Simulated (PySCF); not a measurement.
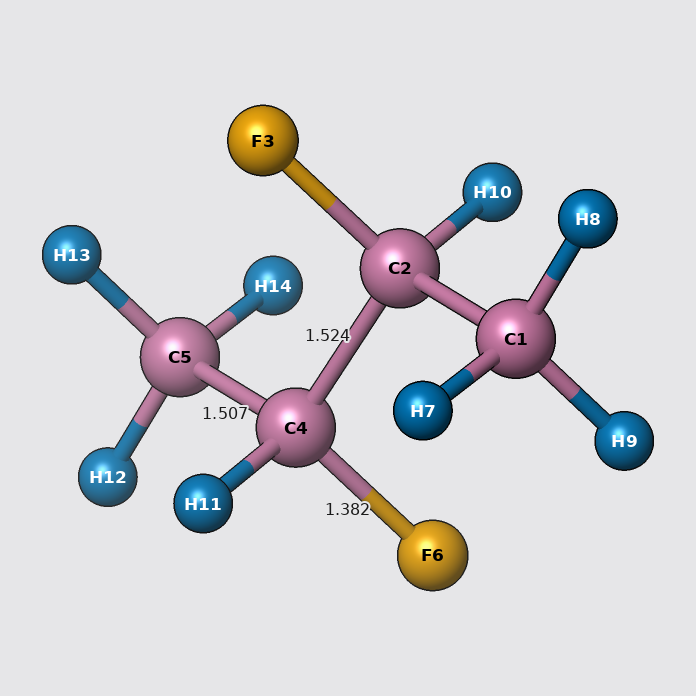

Bond lengths are marked in Å; every bond is drawn as one stick. The geometry was computed by an optimisation with PBE0-D3(BJ)/def2-SVP. No frequency run is at hand to confirm it as a minimum.

Question: Which of the marked bonds are single, double, triple or aromatic?

Answer: C2–C4 single; C4–C5 single; C4–F6 single.

Question: Write the SMILES.

Answer: C[C@H](F)[C@@H](C)F

Cost: the PBE0-D3(BJ)/def2-SVP geometry optimisation behind this (14 atoms in its input) took 27 s of wall time on one thread (processor not recorded).
